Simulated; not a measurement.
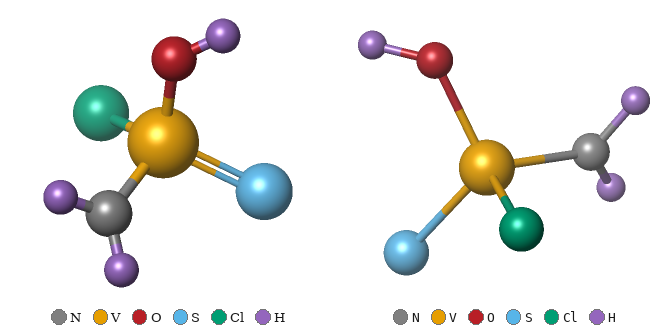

Two views of one molecule.

Charge 0, singlet. Computed geometry: PBE0-D4/def2-TZVP optimisation.

> Give the formula.

ClH₃NOSV, 8 atoms: 1 chlorine, 3 hydrogen, 1 nitrogen, 1 oxygen, 1 sulfur and 1 vanadium.

> How many bonds of each kind are drawn?

2 N–H, 1 N–V, 1 O–V, 1 S–V, 1 Cl–V, 1 O–H.

> How many atoms are distinct by symmetry?

8: 1 N, 1 V, 1 O, 1 S, 1 Cl, 1 H, 1 H, 1 H.

> Give the symmetry (Schoenflies symbol).

C1.

> Give a SMILES string for it.

[NH2][V@@]([OH])(=[S])[Cl]

The parts below concern this one geometry. Atoms keep their numbers from picture to picture.

**Vibrations**

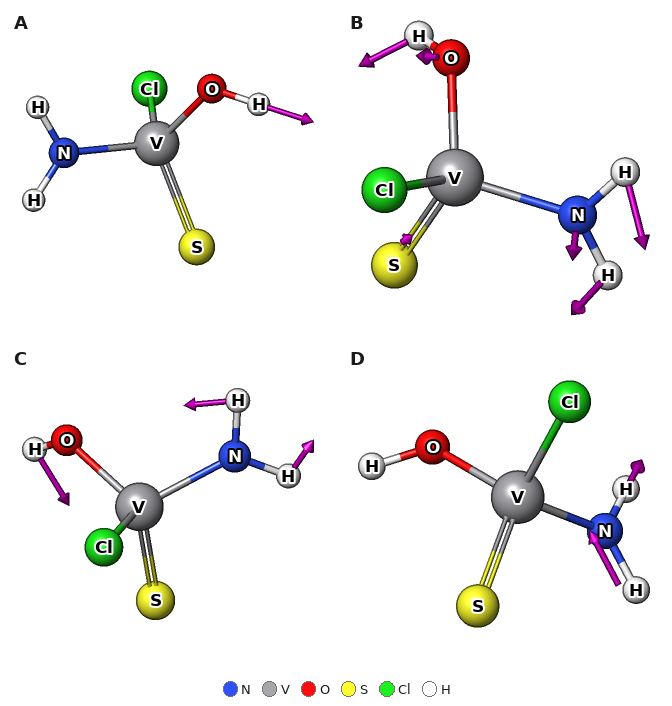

4 normal modes of one molecule or complex, as arrows. Harmonic vibrations computed with RKS PBE0-D4/def2-TZVP at a stationary point of the same level.

> Match the panels to the wavenumbers 231 cm⁻¹, 597 cm⁻¹, 3684 cm⁻¹, 3888 cm⁻¹.

A: 3888 cm⁻¹, O–H stretching
B: 231 cm⁻¹
C: 597 cm⁻¹, angle bending
D: 3684 cm⁻¹, out-of-phase stretching of 2 N–H bonds

**Levels of theory compared**

Program: an electronic-structure code.

At this fixed geometry, give dipole (D), vertical IP (eV), HOMO–LUMO gap (eV) at these levels: B3LYP-D4/def2-TZVPP; PBE-D4/def2-TZVPP; r2SCAN-D4/def2-TZVPP; ωB97M-V/def2-TZVPP.

| level | dipole (D) | vertical IP (eV) | HOMO–LUMO gap (eV) |
| --- | --- | --- | --- |
| B3LYP-D4/def2-TZVPP | 2.93 | 9.76 | 4.39 |
| PBE-D4/def2-TZVPP | 2.93 | 9.46 | 2.82 |
| r2SCAN-D4/def2-TZVPP | 3.01 | 9.64 | 3.08 |
| ωB97M-V/def2-TZVPP | 3.01 | 9.92 | 9.11 |

**Charges**

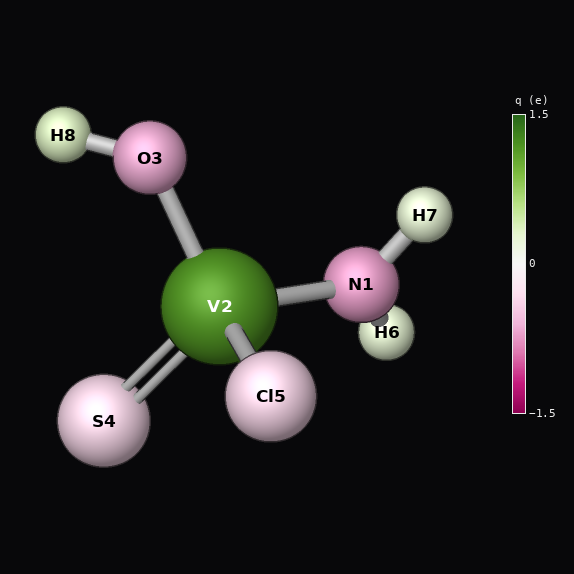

Atoms are coloured by their Mulliken charges. Level of theory: RKS PBE0-D4/def2-TZVP.

> Which atom carries the highest charge (most positive or least negative)?

V2 (1.16 e).

> And the lowest?

N1 (−0.70 e).

List the Mulliken charges.

| atom | value (e) |
| --- | --- |
| N1 | −0.70 |
| V2 | 1.16 |
| O3 | −0.64 |
| S4 | −0.33 |
| Cl5 | −0.34 |
| H6 | 0.26 |
| H7 | 0.25 |
| H8 | 0.35 |

Mulliken values depend strongly on the basis set and can even reverse the polarity of a bond.

Cost: 10 timed runs behind this (inputs of 8 atoms) took 4.2 s to 2.2 min of wall time each (median 23 s), on 2 threads of AMD EPYC 7R13, plus one NVIDIA H100 GPU for one of the runs. For example: PBE-D4/def2-TZVPP single point, 4.5 s on 2 threads; B3LYP-D4/def2-TZVPP single point, 12 s on 2 threads; wB97M-V/def2-TZVPP single point, 22 s on 2 threads; PBE0-D4/def2-TZVP vibrational analysis, 40 s on one NVIDIA H100 GPU, with 2 threads; B3LYP-D4/def2-TZVPP, 58 s on 2 threads; wB97M-V/def2-TZVPP, 2.2 min on 2 threads. This isn't a like-for-like benchmark. The hosts and some GPUs were shared with other jobs. The program was a development build.
